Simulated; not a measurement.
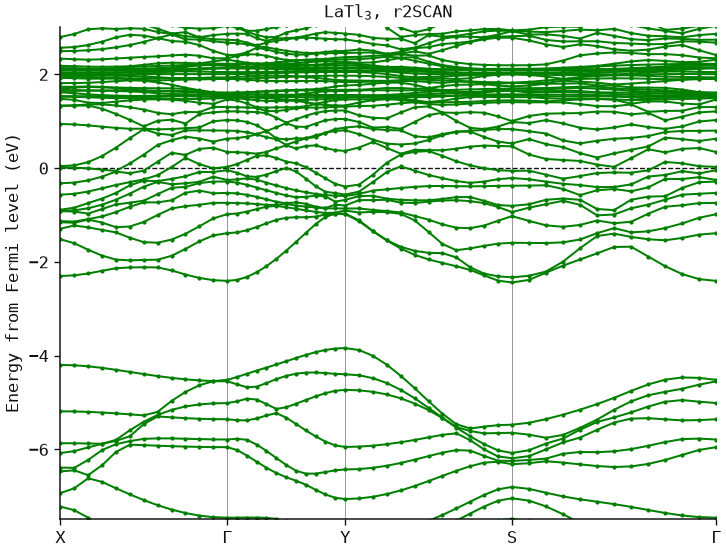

Band structure. Energies are counted from the Fermi level.

The input:

```
crystal:
  lattice:
    - [4.860943273, 0.0, 0.0]
    - [0.0, 6.8744119026, 0.0]
    - [0.0, 0.0, 23.5930148782]
  atoms:
    - { symbol: Tl, position: [0.5, 0.2422839513, 0.3243807052] }
    - { symbol: Tl, position: [0.5, 0.7577160487, 0.3243807052] }
    - { symbol: La, position: [0.0, 0.5, 0.3923568867] }
    - { symbol: Tl, position: [0.0, 0.0, 0.3764018651] }
    - { symbol: Tl, position: [0.5, 0.7520463759, 0.4648177633] }
    - { symbol: Tl, position: [0.5, 0.2479536241, 0.4648177633] }
    - { symbol: La, position: [0.0, 0.0, 0.5319155589] }
    - { symbol: Tl, position: [0.0, 0.5, 0.5342273317] }
    - { symbol: Tl, position: [0.5, 0.2382535916, 0.6148986299] }
    - { symbol: Tl, position: [0.5, 0.7617464084, 0.6148986299] }
    - { symbol: La, position: [0.0, 0.5, 0.6725814453] }
    - { symbol: Tl, position: [0.0, 0.0, 0.6843227155] }
basis:
  ecutwfc: 500
kpoints:
  mp_grid: { grid: [7, 5, 1] }
  band_path:
    path: [[0.5, 0, 0], [0, 0, 0], [0, 0.5, 0], [0.5, 0.5, 0], [0, 0, 0]]
    npoints: 12
hamiltonian:
  xc: r2scan
scf:
  occupations: { method: gaussian, width: 0.1 }
  n_extra_bands: 45
output:
  forces: true
  stress: true
  eigenvalues: true
  hubbard: { sites: [{ species: La, l: f }] }
  populations: true
  fatbands: true
  write_density: true
  write_potential: true
  elf: true
  volumetric_format: npy
efield:
  axis: 3
  dipole_correction: true
  ramp_width: 0.04
```

Launched with:
```bash
dft run input.yaml --threads 4 --pin off --max-ram 7168MiB --backend cpu --events-out ev --progress --plain --runs-dir out
```

### Does this material conduct, going by its bands?

A metal: bands cross the Fermi level along this path.

### Which levels at S lie nearest to the Fermi level?

At S the nearest levels lie 0.06 eV below and 0.47 eV above the Fermi level.

Spin-orbit coupling is left out, which matters for Tl.

Cost: the r2SCAN single point behind this (12 atoms in its input) took 6.5 min of wall time on 4 threads of Arm Neoverse V2, with a peak memory of 5.9 GiB. The host was shared with other jobs. The program was a development build.
